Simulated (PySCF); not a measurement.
**Excited-state calculation of C₂H₇F₃OSi₂**

C₂H₇F₃OSi₂, computed with TDDFT CAM-B3LYP/def2-SVPD, vertical, gas phase, core orbitals frozen in the response (PySCF 2.14.0).

The geometry comes from this level: GFN2-xTB. It belongs to a series of runs on one base structure; here: S replaced by O.

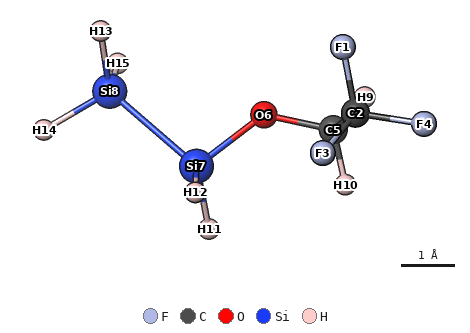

Figure 1. The structure (ball-and-stick view, seen at a tilt; atoms are numbered from 1 in the order of the input).

Results in brief:

| quantity | value |
| --- | --- |
| outcome | converged |
| total energy | −1033.569540 hartree |
| HOMO | −9.94 eV |
| LUMO | 0.43 eV |
| dipole moment | 2.04 D |
| mean polarisability | 86.03 a.u. |
| lowest singlet excitation | 6.92 eV |
| hardware | 1 CPU thread, shared host |
| wall time | 2.3 min |
| peak memory | 1.1 GiB |

The input:
```
{"job": {"kind": "uv", "xc": "CAM-B3LYP", "basis": "def2-SVPD", "nstates": 8, "ntriplets": 3}, "charge": 0, "multiplicity": 1}
F     -2.219185     0.921361     1.281414
C     -2.229371     0.818185    -0.049916
F     -1.661550     1.931534    -0.529858
F     -3.516050     0.848141    -0.433885
C     -1.538914    -0.448450    -0.544626
O     -0.245335    -0.513664    -0.083801
Si     1.114885     0.086312    -0.790056
Si     2.656219    -0.614924     0.758708
H     -2.105180    -1.302452    -0.154783
H     -1.594633    -0.442565    -1.639778
H      1.175358    -0.493635    -2.144491
H      0.981205     1.528602    -1.028984
H      2.529480     0.032330     2.067888
H      3.990169    -0.282288     0.248224
H      2.658488    -2.060496     1.010721
```

The first line tells a small driver script what to run in PySCF; the rest is the geometry in Å.

Run as:
```bash
OMP_NUM_THREADS=1 python <driver script> task.json out
```

What the program printed:
```
coarse grid: 14104 points
cycle   1  E = -1033.2158895290  dE =  1.075e+00  |g| = 1.077e+00  |ddm| = 4.690e+00
cycle   2  E = -1033.0979171180  dE =  1.180e-01  |g| = 1.417e+00  |ddm| = 2.309e+00
cycle   3  E = -1033.4292994083  dE = -3.314e-01  |g| = 7.401e-02  |ddm| = 1.245e+00
cycle   4  E = -1033.4301119684  dE = -8.126e-04  |g| = 4.509e-02  |ddm| = 1.394e-01
cycle   5  E = -1033.4304734828  dE = -3.615e-04  |g| = 1.245e-02  |ddm| = 5.368e-02
cycle   6  E = -1033.4305000063  dE = -2.652e-05  |g| = 2.063e-03  |ddm| = 1.509e-02
cycle   7  E = -1033.4305009885  dE = -9.822e-07  |g| = 4.844e-04  |ddm| = 3.706e-03
final grid: 129896 points
cycle   8  E = -1033.5695376651  dE = -2.554e-05  |g| = 3.728e-03  |ddm| = 5.193e-02
cycle   9  E = -1033.5695372583  dE =  4.067e-07  |g| = 4.251e-03  |ddm| = 7.961e-03
cycle  10  E = -1033.5695400896  dE = -2.831e-06  |g| = 2.469e-04  |ddm| = 2.989e-03
cycle  11  E = -1033.5695401007  dE = -1.111e-08  |g| = 1.260e-04  |ddm| = 5.147e-04
cycle  12  E = -1033.5695401042  dE = -3.520e-09  |g| = 2.110e-05  |ddm| = 1.915e-04
cycle  13  E = -1033.5695401043  dE = -9.413e-11  |g| = 8.803e-06  |ddm| = 3.480e-05
```

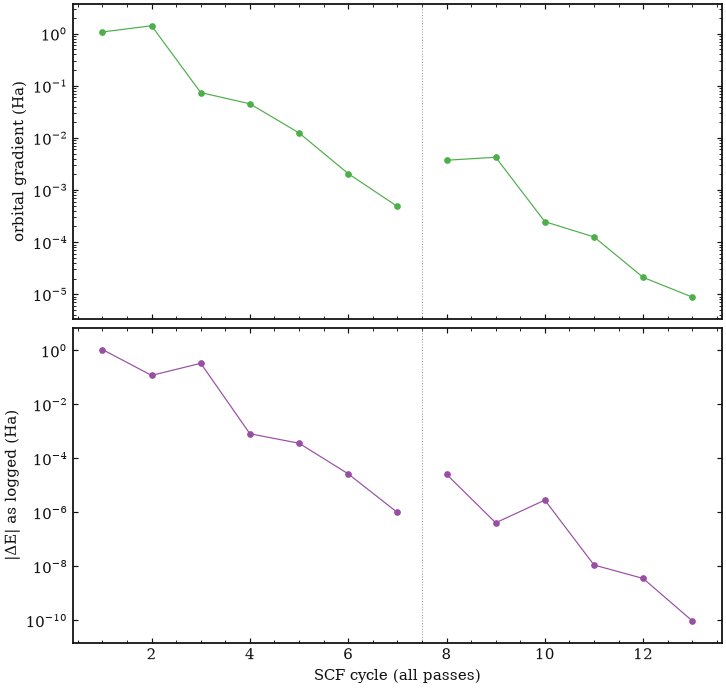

Figure 2. Convergence of the self-consistent field: orbital gradient and size of the energy change against the SCF cycle. The dotted line marks the change from a coarse to the final integration grid. The first 7 cycles use a coarse grid, the final grid takes over at cycle 8, and the field converges after 13 cycles in all.

```
converged SCF energy = -1033.5695401043

Static polarisability (au): isotropic 86.030, principal 76.418 80.482 101.189

Singlet excitations
state   eV       nm        f      main configurations
  1   6.9202    179.2   0.04213   H->L 0.91
  2   7.1150    174.3   0.01105   H-1->L 0.92
  3   7.5770    163.6   0.02288   H->L+1 0.50, H->L+2 0.39
  4   8.1529    152.1   0.01302   H->L+2 0.46, H->L+1 0.35
  5   8.2382    150.5   0.01324   H-1->L+1 0.45, H-1->L+2 0.35
  6   8.3652    148.2   0.17855   H->L+3 0.51, H-4->L 0.21, H->L+5 0.10
  7   8.4158    147.3   0.00188   H-2->L 0.49, H-1->L+2 0.21, H-1->L+1 0.15
  8   8.5287    145.4   0.06090   H-1->L+3 0.23, H-1->L+2 0.22, H-2->L 0.20

Triplet excitations (Tamm-Dancoff, eV): 6.1365 6.5594 6.7304
```

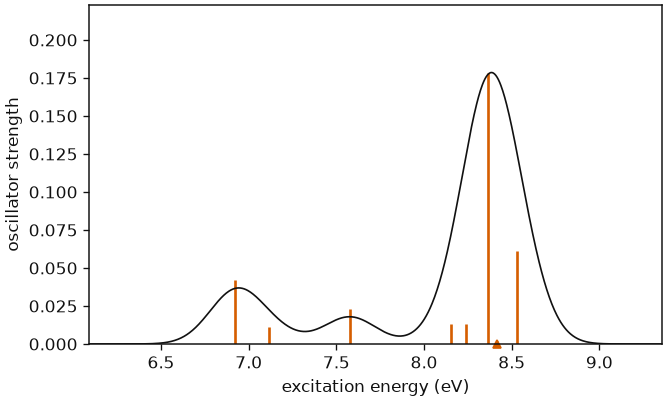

Figure 3. Computed excitations as sticks (degenerate states added up, dark ones marked on the axis), with a Gaussian envelope of 0.35 eV full width at half maximum, scaled to the tallest. Of the 8 states the lowest lies at 6.92 eV (f = 0.042); the strongest line is at 8.37 eV, or 148 nm (f = 0.179).

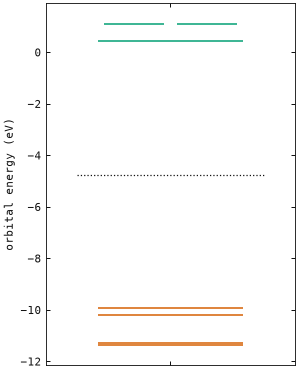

Figure 4. Orbital energies near the frontier; the dotted line parts filled from empty levels, and levels within 0.02 eV of each other stand side by side. Highest filled −9.94 eV, lowest empty 0.43 eV, 10.37 eV apart.

Hardware used: one thread of Intel Xeon at 2.5 GHz. The machine was shared with other jobs.
